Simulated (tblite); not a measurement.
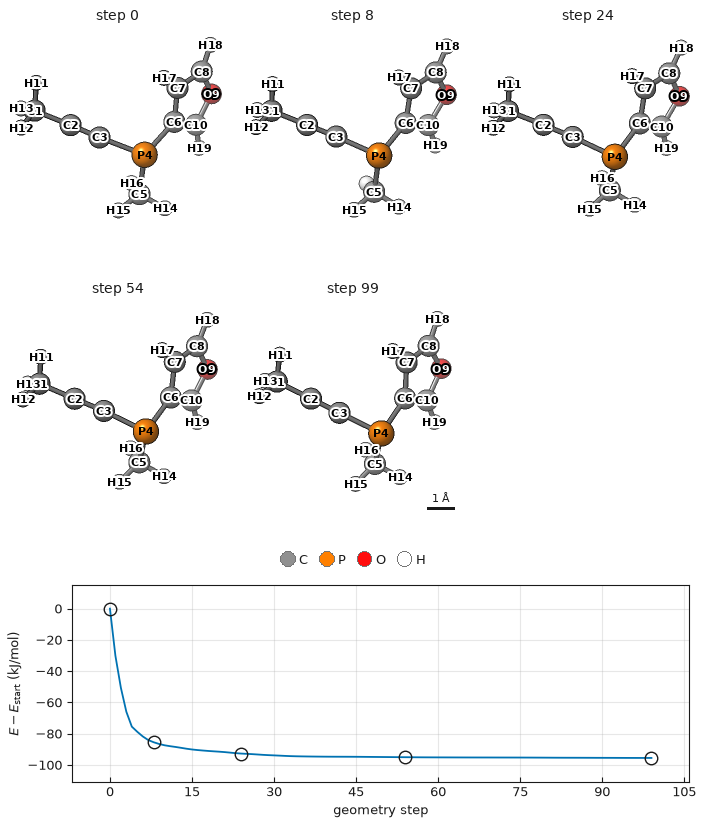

Frames of a relaxation of C$_{8}$H$_{9}$OP, marked on the history of the run. Style: ball-and-stick. Shown at a tilt.

Level of theory: GFN2-xTB geometry optimisation, gas phase in tblite. 

Q: What happens along the run?

A: The atom that moves furthest after the best rigid fit is H18 (0.38 Å). By element the largest moves are H 0.38 Å, P 0.35 Å, C 0.31 Å, O 0.21 Å. Among the contacts that change: C3–P4 1.833 → 1.768 Å, C1–H11 1.130 → 1.090 Å, C8–O9 1.305 → 1.344 Å, O9–C10 1.310 → 1.344 Å. Bond angles that change, for instance: C3–P4–C6 111.3° → 96.3°, C5–P4–C6 110.9° → 98.8°, O9–C8–H18 129.0° → 117.2°. Over 99 geometry steps the energy falls by 95.5 kJ/mol. From step 0 to 8: P4 moves most (0.15 Å), energy −85.5 kJ/mol. From step 8 to 24: H16 moves most (0.21 Å), energy −7.24 kJ/mol. From step 24 to 54: H18 moves most (0.19 Å), energy −2.33 kJ/mol. From step 54 to 99: H18 moves most (0.19 Å), energy −0.47 kJ/mol.

Timing: the GFN2-xTB geometry optimisation behind this (19 atoms in its input) took 0.69 s of wall time on one thread of Arm Neoverse V2, with a peak memory of 0.18 GiB. The host was shared with other jobs.
